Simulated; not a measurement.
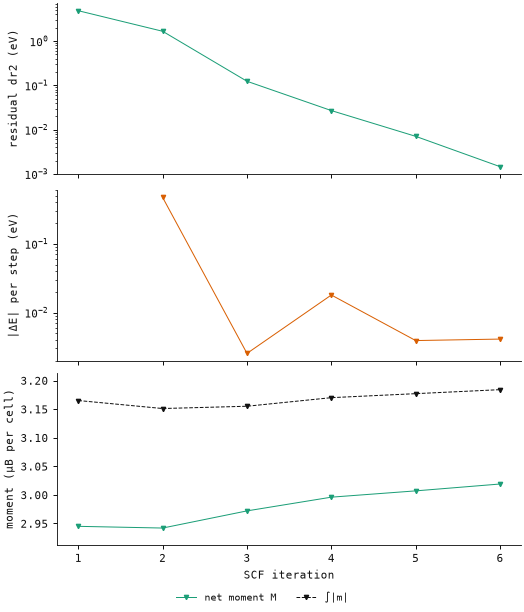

The plot shows the SCF iterations of a calculation: density residual dr2, step-to-step change of the Harris–Foulkes energy, magnetic moments. dr2 is the charge part; the magnetisation has a residual of its own.

NdTe$_{2}$ (3 atoms in the cell), run with an electronic-structure code.

```
crystal:
  lattice:
    - [0.0, 3.7834965471, 3.7834965471]
    - [3.7834965471, 0.0, 3.7834965471]
    - [3.7834965471, 3.7834965471, 0.0]
  atoms:
    - { symbol: Nd, position: [0.0, 0.0, 0.0], spin: 3.0 }
    - { symbol: Te, position: [0.25, 0.25, 0.25] }
    - { symbol: Te, position: [0.75, 0.75, 0.75] }
  symmetry: { detect: false }
basis:
  ecutwfc: 420
  ecutrho_ratio: 4
kpoints:
  mp_grid: { grid: [8, 8, 8] }
hamiltonian:
  xc: pbe
  hubbard: { sites: [{ species: Nd, l: f, u_eff: 6.0 }], double_counting: fll }
scf:
  occupations: { method: gaussian, width: 0.05 }
output:
  forces: true
  stress: true
magnetization:
  spin_polarized: true
```

Command:
```bash
dft run input.yaml --threads 2 --pin off --max-ram 2662MiB --backend cpu --events-out ev --progress --plain --runs-dir out
```

**How did this run end?**

It did not finish: the time limit cut it off after 6 iterations. The residual is still falling at the last step (down to 1.5 × 10⁻³).

**What is the residual at the start and at the end?**

It starts near 5 and ends near 1.5 × 10⁻³ eV.

**What happens to the magnetisation?**

The net moment goes from 2.9 to 3.0 μB per cell, though in an unconverged run this needn't be final.

The run behind this (3 atoms in its input) was stopped at its time limit after 81 s of wall time on 2 threads of Arm Neoverse V2, with a peak memory of 1.8 GiB. The host was shared, so the time is rough. The program was a development build.
